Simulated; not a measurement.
# VF2: a closer look at a trial structure

The task, for VF2: see whether it has a gap, which orbitals make up the states near it and how charge is shared.

Computed with an electronic-structure code (DFT PBE, scalar-relativistic, plane waves, PAW, unless a step's input says otherwise).

## (1) The system as given

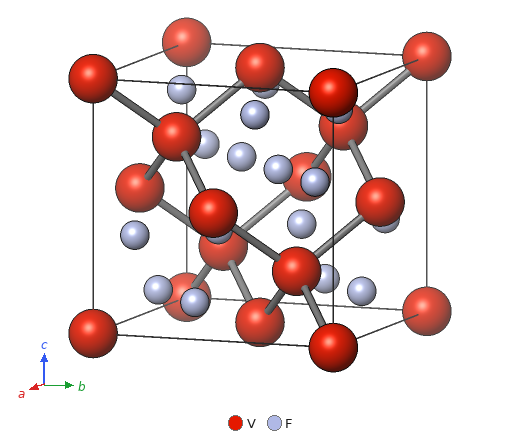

Start, viewed slightly off an axis; vanadium red, fluorine light blue. Atoms on the faces are drawn again on the opposite ones. The cell drawn here is the conventional one.

Coordinates:

```
V F
1.0
     0.00000    3.21616    3.21616
     3.21616    0.00000    3.21616
     3.21616    3.21616    0.00000
V F
2 4
Direct
  0.00000 0.00000 0.00000
  0.25000 0.25000 0.25000
  0.62500 0.62500 0.62500
  0.12500 0.62500 0.62500
  0.62500 0.62500 0.12500
  0.62500 0.12500 0.62500
```

The cell was relaxed beforehand at this level, from a database cell with other species swapped in; it needn't be the stable form of this composition. At a tolerance of 0.05 Å it has space group Fd-3m (No. 227); it has 11.09 Å³/atom, an uncorrected energy of -0.56 eV/atom over the elements.

## (2) Electronic structure at the relaxed geometry

File input.yaml:

```yaml
crystal:
  lattice:
    - [0.0, 3.2161578007, 3.2161578007]
    - [3.2161578007, 0.0, 3.2161578007]
    - [3.2161578007, 3.2161578007, 0.0]
  atoms:
    - { symbol: V, position: [0.0, 0.0, 0.0], spin: 2.93 }
    - { symbol: V, position: [0.25, 0.25, 0.25], spin: 2.93 }
    - { symbol: F, position: [0.625, 0.625, 0.625] }
    - { symbol: F, position: [0.125, 0.625, 0.625] }
    - { symbol: F, position: [0.625, 0.625, 0.125] }
    - { symbol: F, position: [0.625, 0.125, 0.625] }
basis:
  ecutwfc: 420
kpoints:
  mp_grid: { grid: [10, 10, 10] }
  band_path:
    path:
      - [[0.0, 0.0, 0.0], [0.5, 0.0, 0.5], [0.625, 0.25, 0.625]]
      - [[0.375, 0.375, 0.75], [0.0, 0.0, 0.0], [0.5, 0.5, 0.5], [0.5, 0.25, 0.75], [0.5, 0.0, 0.5]]
    npoints: 14
hamiltonian:
  xc: pbe
scf:
  occupations: { method: gaussian, width: 0.1 }
  n_extra_bands: 15
output:
  forces: true
  stress: true
  eigenvalues: true
  populations: true
  dos: { projected: true, de: 0.02, nscf_kmesh: { grid: [12, 12, 12] } }
  bader: true
  write_density: true
  write_potential: true
  elf: true
  volumetric_format: npy
magnetization:
  spin_polarized: true
checkpoint:
  read: start.run
  write: ck
  compress: false
  write_wavefunctions: false
  write_every: 100000
```

Command:

```console
$ dft run input.yaml --threads 1 --pin off --max-ram 2560MiB --backend cpu --events-out ev --progress --plain --runs-dir out
```

The program printed, cut to the lines that bear on the results:

```text
Warning: RAYON_NUM_THREADS=1 ignored (pool sized by the plan → 1); use --threads N
scf.n_extra_bands = 15 over 27 filled bands (N_el = 54.0): the run solves 42 bands
[...]
Pseudopotentials: kind: paw
Pseudopotential: V, paw, valence charge 13, recommended cutoff 420 eV (normal), V.paw
Pseudopotential: F, paw, valence charge 7, recommended cutoff 420 eV (normal), F.paw
Functional definition: PBE
[...]
Crystal: 6 atoms, lattice volume = 66.534 Å³
Basis set: ecut = 420 eV, 1291 PW (Γ), exchange–correlation on 64×64×64 points (8 copies of the dense FFT grid, shifted against one another)
Bands: 42, of which v1, the nominal top of the filled ones, is band 27 counted from 1 (26 counted from 0)
Symmetry: 48 space group operations
Space group: Fd-3m (ITA 227), of the structure as read, at distance tolerance 4.1e-5 Å
Magnetic group: BNS 227.128 (UNI 1630), of the structure as read, at distance tolerance 4.1e-5 Å
k-points: 47 of 1000
[...]
Stability of the state it starts from, as read at its close in the collinear treatment: not read negative (Ritz values of 1 − χ₀K, real part plus size of imaginary part, from 0.73 to 1.1, by its mixing steps under the symmetry group of the SCF that read it); its run was given moments
Starting moments: Σ|m| = 5.86 μB on 2 of 6 sites; this step starts from the density that it was given
[...]
Free energy (F): -9050.555185 eV
[...]
E sigma→0 (E₀):  -9050.540639 eV
Entropy (-TS):   -0.029094 eV (-4.849 meV/atom)
Fermi energy:    8.749743 eV
[...]
--- Forces (eV/Å), atoms counted from 1 ---
  atom   1  V     -0.00000000    -0.00000000    -0.00000000
  atom   2  V     -0.00000000     0.00000000     0.00000000
  atom   3  F      0.00000000    -0.00000000    -0.00000000
  atom   4  F      0.00000000    -0.00000000     0.00000000
  atom   5  F      0.00000000    -0.00000000    -0.00000000
  atom   6  F      0.00000000    -0.00000000    -0.00000000
[...]
--- Stress (GPa, compression-positive) ---
       -0.008996      -0.000000      -0.000000
       -0.000000      -0.008996      -0.000000
       -0.000000       0.000000      -0.008996
  P = ⅓ Tr σ = -0.0090 GPa (-0.090 kbar)
--- Band table (eV; the first three rows and the last of 94) ---
[...]
--- Löwdin populations: 6 sites ---
  site symbol       q [e]    m [muB]
     0      V     11.8776     3.0561
     1      V     11.8776     3.0561
     2      F      7.5007    -0.0483
     3      F      7.5007    -0.0483
     4      F      7.5007    -0.0483
     5      F      7.5007    -0.0483
  spilling = 0.004484 (of n_electrons = 54.000000)
--- Bader charges: 6 sites ---
  site symbol  charge [e]  shift [e]    m [muB]
     0      V      1.3455     0.0006     2.9864
     1      V      1.3452     0.0006     2.9866
     2      F     -0.6727     0.0003     0.0068
     3      F     -0.6727     0.0003     0.0067
     4      F     -0.6727     0.0003     0.0067
     5      F     -0.6727     0.0003     0.0067
  estimated error of the sums over rays = 2.9e-4 e
```

Wall time 59 s (1 thread of Arm Neoverse V1, shared host); peak memory 0.46 GiB.

start.run is the saved state of the run that this one goes on from.

Per atom:

```
atom  moment in the atom's sphere (μB)  Löwdin electrons  Bader charge (e)  Bader volume (Å³)
  V1                              2.66             11.88             +1.35               12.8
  V2                              2.66             11.88             +1.35               12.8
  F3                             -0.05              7.50             -0.67               10.2
  F4                             -0.05              7.50             -0.67               10.2
  F5                             -0.05              7.50             -0.67               10.2
  F6                             -0.05              7.50             -0.67               10.2
```

The Löwdin counts miss 0.24 of the 54 electrons, which the atomic orbitals do not span, so they are no charges.

bands.tsv at the labelled points (eV, zero at the Fermi level; the bands nearest the Fermi level):

| point | band 27 up | band 28 up | band 29 up | band 30 up | band 31 up | band 32 up | band 33 up | band 34 up |
| --- | --- | --- | --- | --- | --- | --- | --- | --- |
| Γ | -0.13 | -0.13 | 0.09 | 0.09 | 0.26 | 0.26 | 0.60 | 0.60 |
| X | -0.39 | -0.39 | -0.19 | -0.19 | 0.15 | 0.15 | 0.56 | 0.56 |
| U | -0.64 | -0.46 | -0.39 | -0.18 | -0.10 | 0.23 | 0.59 | 0.68 |
| K | -0.64 | -0.46 | -0.39 | -0.18 | -0.10 | 0.23 | 0.59 | 0.68 |
| Γ | -0.13 | -0.13 | 0.09 | 0.09 | 0.26 | 0.26 | 0.60 | 0.60 |
| L | -0.47 | -0.38 | -0.38 | -0.36 | 0.39 | 0.39 | 0.45 | 0.45 |
| W | -0.61 | -0.61 | -0.50 | -0.50 | 0.13 | 0.13 | 0.67 | 0.67 |
| X | -0.39 | -0.39 | -0.19 | -0.19 | 0.15 | 0.15 | 0.56 | 0.56 |

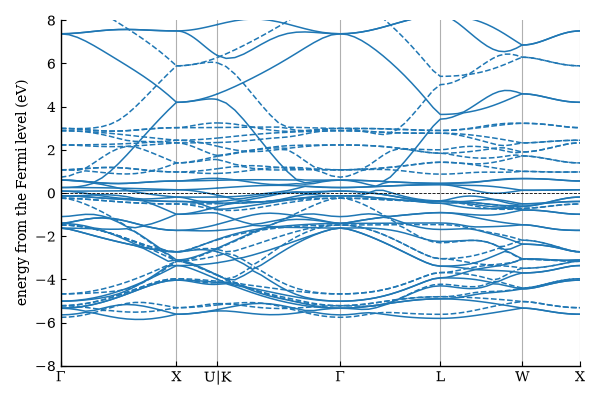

Bands along the path. Spin down is dashed. Deeper bands lie below the window drawn.

Counts of states by energy window (eV from the Fermi level), total and by projection:

```csv
from,to,total,V 4s,V 3d,F 2p
-5,-4,6.07,0.08,0.48,5.39
-4,-3,3.80,0.02,0.51,3.21
-3,-2,3.91,0.02,0.55,3.29
-2,-1,5.17,0.09,2.14,2.85
-1,0,7.46,0.07,3.00,4.34
0,1,4.66,0.06,3.91,0.65
1,2,3.85,0.21,3.31,0.24
2,3,4.89,0.25,4.23,0.35
3,4,1.75,0.33,1.25,0.12
4,5,0.89,0.60,0.10,0.12
5,6,0.83,0.60,0.08,0.09
```

A further 28 or so states lie below the table's range.

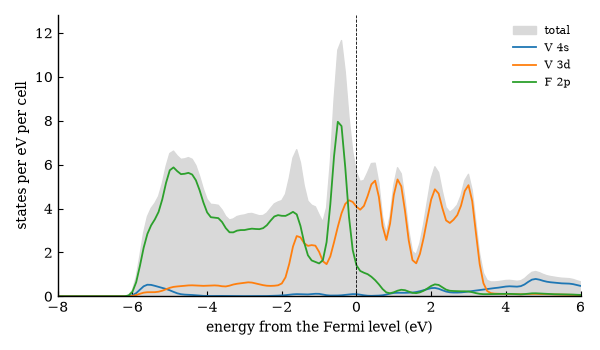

Total and projected density of states, smoothed over about 0.40 eV.

Axes a, b and c in the maps are those of this run's conventional cell (a, b, c = 6.432, 6.432, 6.432 Å).

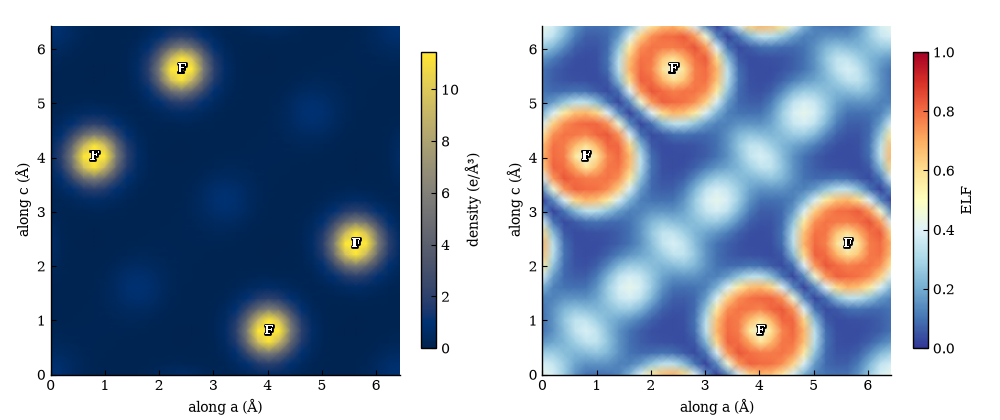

Density (left) and ELF (right) in a lattice plane of the grid's cell (edges 6.43 and 6.43 Å, at 0.125 of the third edge), which holds F. Only atoms in the plane are labelled; the density scale stops at 11.45 e/Å³. Both are smooth fields of the valence electrons: close to the nuclei they are not physical.

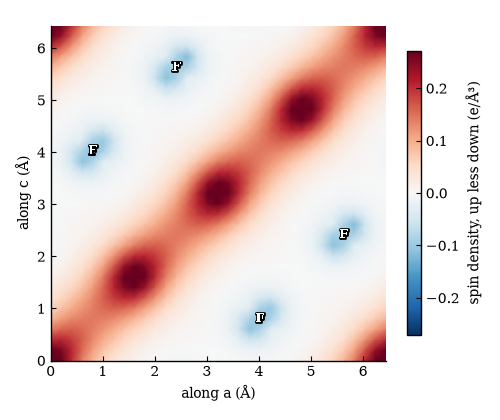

Spin density in a lattice plane of the grid's cell (edges 6.43 and 6.43 Å, at 0.125 of the third edge), which holds F.

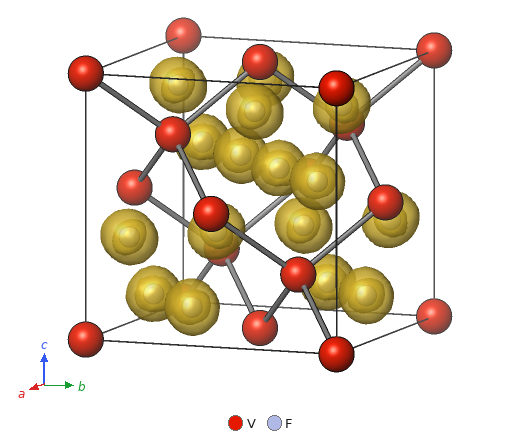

Surface of ELF = 0.78, drawn in one cell.

Outside the cores ELF peaks at 0.84 in the shell around F, 0.6 Å from F.

## (3) A further run, with the input changed

File input.yaml:

```yaml
crystal:
  lattice:
    - [0.0, 3.2161578007, 3.2161578007]
    - [3.2161578007, 0.0, 3.2161578007]
    - [3.2161578007, 3.2161578007, 0.0]
  atoms:
    - { symbol: V, position: [0.0, 0.0, 0.0], spin: 2.93 }
    - { symbol: V, position: [0.25, 0.25, 0.25], spin: 2.93 }
    - { symbol: F, position: [0.625, 0.625, 0.625] }
    - { symbol: F, position: [0.125, 0.625, 0.625] }
    - { symbol: F, position: [0.625, 0.625, 0.125] }
    - { symbol: F, position: [0.625, 0.125, 0.625] }
basis:
  ecutwfc: 420
kpoints:
  mp_grid: { grid: [10, 10, 10] }
hamiltonian:
  xc: pbe
scf:
  occupations: { method: fermi_dirac, width: 5.0 }
  max_iter: 50
output:
  forces: true
  eigenvalues: true
  stress: true
magnetization:
  spin_polarized: true
```

Command:

```console
$ dft run input.yaml --threads 1 --pin off --max-ram 2560MiB --backend cpu --events-out ev --progress --plain --runs-dir out
```

The program printed, cut to the lines that bear on the results:

```text
Warning: RAYON_NUM_THREADS=1 ignored (pool sized by the plan → 1); use --threads N
band count auto-derived: 161 (N_el = 54.0; filled up to band 27; 36 by the electrons, moments and atoms)
[...]
[... 4 set-up lines as earlier in the session ...]
[...]
Crystal: 6 atoms, lattice volume = 66.534 Å³
Basis set: ecut = 420 eV, 1291 PW (Γ), exchange–correlation on 64×64×64 points (8 copies of the dense FFT grid, shifted against one another)
Bands: 161, of which v1, the nominal top of the filled ones, is band 27 counted from 1 (26 counted from 0)
[... 2 set-up lines as earlier in the session ...]
Magnetic group: BNS 227.128 (UNI 1630), of the structure as read, at distance tolerance 4.1e-5 Å
k-points: 47 of 1000
[...]
Starting moments: Σ|m| = 5.86 μB on 2 of 6 sites
[...]
WARN: the starting moments were not kept: the SCF closed with an absolute magnetisation of 9.5e-7 μB, where they sum to 5.86 μB in size (2 sites). That is at most 0.1 of that sum. Measured as dr2_m measures the in/out step, that magnetisation stands 6.1e-14 eV from none, at or under the [...]
Spin contamination: 0.0000 ħ² per cell (⟨S²⟩ above its minimum at these occupations)
Per-site moments (μB) at R_I (Å): [(1.7144946686247085e-7, 1.1000125838105788), (1.7144946664469148e-7, 1.1000125838105788), (-1.626309309741442e-9, 0.9380938834744054), (-1.6263093905685902e-9, 0.9380938834744054), (-1.6263094181147036e-9, 0.9380938834744054), (-1.6263094137661171e-9, [...]
Free energy (F): -9158.725328 eV
[...]
E sigma→0 (E₀):  -9074.713636 eV
Entropy (-TS):   -168.023383 eV (-28003.897 meV/atom)
Fermi energy:    9.883749 eV
[...]
--- Forces (eV/Å), atoms counted from 1 ---
  atom   1  V      0.00000000     0.00000000     0.00000000
  atom   2  V     -0.00000000    -0.00000000    -0.00000000
  atom   3  F      0.00000000    -0.00000000     0.00000000
  atom   4  F      0.00000000    -0.00000000    -0.00000000
  atom   5  F      0.00000000    -0.00000000    -0.00000000
  atom   6  F      0.00000000    -0.00000000    -0.00000000
[...]
--- Stress (GPa, compression-positive) ---
      102.733306      -0.000000       0.000000
       -0.000000     102.733306       0.000000
        0.000000      -0.000000     102.733306
  P = ⅓ Tr σ = 102.7333 GPa (1027.333 kbar)
--- Band table (eV; the first three rows and the last of 94) ---
[...]
```

Wall time 2 min (1 thread of Arm Neoverse V1, shared host); peak memory 1 GiB.

## (4) Can this result be trusted?

The run converged and reported no error, with warnings (seeded moment not kept). It gives a pressure of 103 GPa, far from the sound run.

In the input, scf.occupations.method is fermi_dirac; scf.occupations.width is 5.0. The width is far wider than usual, so occupations near the Fermi level are blurred and the entropy term grows. A Fermi-Dirac width of 5 eV is an electron temperature of 58000 K.

The way back: set scf.occupations.method to gaussian and scf.occupations.width to 0.1.

| run | ending | energy change | pressure (GPa) | gap (eV) | abs. moment (μB) | force (eV/Å) | cycles | time |
| --- | --- | --- | --- | --- | --- | --- | --- | --- |
| step 2 | converged | 0 | 0.0 | 0.00 | 6.42 | 0.00 | - | 59 s |
| altered | converged | -4.03 eV/atom (σ→0) | 102.7 | 0.00 | 0.00 | 0.00 | 11 | 2 min |

Changing the smearing moves the energy by -4.03 eV/atom (σ→0 values), and the pressure goes from 0.0 to 102.7 GPa and the absolute moment goes from 6.42 to 0.00 μB.

## (5) Summary of results

```
                 quantity                 value
                      gap          none (metal)
states at the Fermi level  7.23 per eV per cell
            Bader charges    V +1.35, F -0.67 e
```

In words: There is no gap at this level. Of the projected weight within 0.25 eV of the Fermi level, the largest part is V 3d (74 %). Charge transfer between the atoms is strong (Bader charges up to 1.3 e). Other magnetic orders were not searched.
